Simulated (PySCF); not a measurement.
# CH4F2GeO (SMILES [CH3][Ge]([OH])([F])[F]): MP2/pc-0

What is the vertical singlet–triplet gap of CH4F2GeO at MP2/pc-0? Input form: a Python script.

Program for the calculation: PySCF 2.14.0.

## Step 1: The molecule

CH4F2GeO has 9 atoms, charge 0, and is taken as a singlet. SMILES: `[CH3][Ge]([OH])([F])[F]`. The shape is that of a PBE0-D4/def2-TZVP optimisation. This is one conformer, not always the lowest.

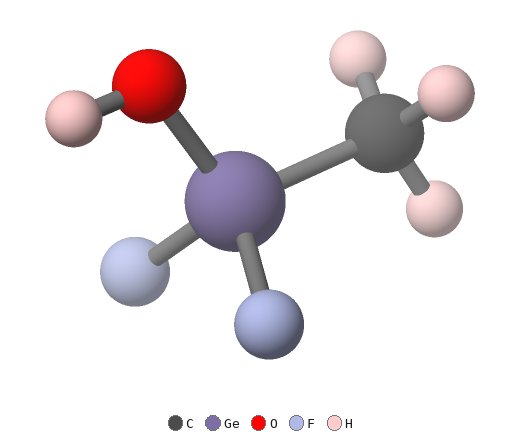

Viewed from a chosen angle; carbon dark grey, germanium purple, oxygen red, fluorine light blue, hydrogen pink.

## Step 2: The energy at MP2/pc-0

Input file geometry.xyz:

```xyz
9

C     -1.292100    -0.309800    -0.204900
Ge     0.541800     0.224100    -0.136700
O      1.320900    -0.255100     1.352300
F      1.456300    -0.410400    -1.456600
F      0.734400     1.929700    -0.324500
H     -1.832900     0.147500     0.623100
H     -1.356100    -1.394600    -0.126400
H     -1.727300     0.014500    -1.149400
H      2.243600     0.007700     1.405900
```

Input file input.py:

```python
# [CH3][Ge]([OH])([F])[F]
from pyscf import gto, mp

molecule = gto.M(
    atom='geometry.xyz',
    verbose=3,
    basis='pc-0',
    max_memory=1860,
)

calc0 = molecule.RHF()
calc0.conv_tol = 1e-10
calc0.kernel()
if not calc0.converged:
    calc0 = calc0.newton().run(calc0.mo_coeff, calc0.mo_occ)

pt = mp.MP2(calc0, frozen=13).run()
energy = pt.e_tot
print('E(%s) = %.9f' % ('MP2', energy))
```

Run with:

```bash
$ OMP_NUM_THREADS=1 python input.py
```

The log of the run:

```text
converged SCF energy = -2386.80721228042
E(RMP2) = -2387.22723762159  E_corr = -0.420025341166144
E(SCS-RMP2) = -2387.21874079601  E_corr = -0.411528515587077
E(MP2) = -2387.227237622
```

Run time: 1.1 s. Hardware: 1 thread of Arm Neoverse V2, shared host; peak memory 0.15 GiB.

## Step 3: The triplet at the same level

Input file calc.py:

```python
from pyscf import gto, mp

molecule = gto.M(
    atom=[
    ('C', (-1.292100, -0.309800, -0.204900)),
    ('Ge', (0.541800, 0.224100, -0.136700)),
    ('O', (1.320900, -0.255100, 1.352300)),
    ('F', (1.456300, -0.410400, -1.456600)),
    ('F', (0.734400, 1.929700, -0.324500)),
    ('H', (-1.832900, 0.147500, 0.623100)),
    ('H', (-1.356100, -1.394600, -0.126400)),
    ('H', (-1.727300, 0.014500, -1.149400)),
    ('H', (2.243600, 0.007700, 1.405900)),
],
    charge=0,
    max_memory=1860,
    spin=2,
    verbose=3,
    basis='pc-0',
)

mf = molecule.UHF()
mf.conv_tol = 1e-10
mf.kernel()
if not mf.converged:
    mf = mf.newton().run(mf.mo_coeff, mf.mo_occ)

pt = mp.MP2(mf, frozen=13).run()
etot = pt.e_tot
print('E(%s) = %.9f' % ('MP2', etot))
```

Run with:

```bash
$ OMP_NUM_THREADS=1 python calc.py
```

The log of the run:

```text
WARN: HOMO 0.0212193433123218 >= LUMO -0.42498983015811

WARN: HOMO -0.118167143661562 >= LUMO -0.246416452188241

WARN: HOMO -0.131605140594714 >= LUMO -0.185907512146419

WARN: HOMO -0.145444133367431 >= LUMO -0.159142756893918

converged SCF energy = -2386.46806401767  <S^2> = 2.0195841  2S+1 = 3.0130278
E(UMP2) = -2386.88042914187  E_corr = -0.412365124201722
E(SCS-UMP2) = -2386.86920123146  E_corr = -0.401137213787745
E(MP2) = -2386.880429142
```

Run time: 1.6 s. Hardware: 1 thread of Arm Neoverse V2, shared host; peak memory 0.16 GiB.

## Step 4: What came out

Level: MP2/pc-0, 13 core orbitals frozen.

```
                                                           quantity           value
                                              singlet: total energy  -2387.22724 Eh
                      singlet: dipole moment (Hartree–Fock density)          1.98 D
                       singlet: HOMO energy (Hartree–Fock orbitals)       -13.74 eV
                       singlet: LUMO energy (Hartree–Fock orbitals)         4.57 eV
                     singlet: HOMO–LUMO gap (Hartree–Fock orbitals)        18.30 eV
              singlet: correlation energy (13 core orbitals frozen)      -420.0 mEh
                                              triplet: total energy  -2386.88043 Eh
                      triplet: dipole moment (Hartree–Fock density)          4.05 D
triplet: HOMO energy (Hartree–Fock orbitals) (highest over α and β)        -4.27 eV
 triplet: LUMO energy (Hartree–Fock orbitals) (lowest over α and β)        -3.88 eV
              triplet: correlation energy (13 core orbitals frozen)      -412.4 mEh
                         triplet: ⟨S²⟩ of the reference determinant           2.020
                   vertical energy of the triplet above the singlet        9.437 eV
```

What this shows: At this shape the triplet lies 9.44 eV (218 kcal/mol) above the singlet.
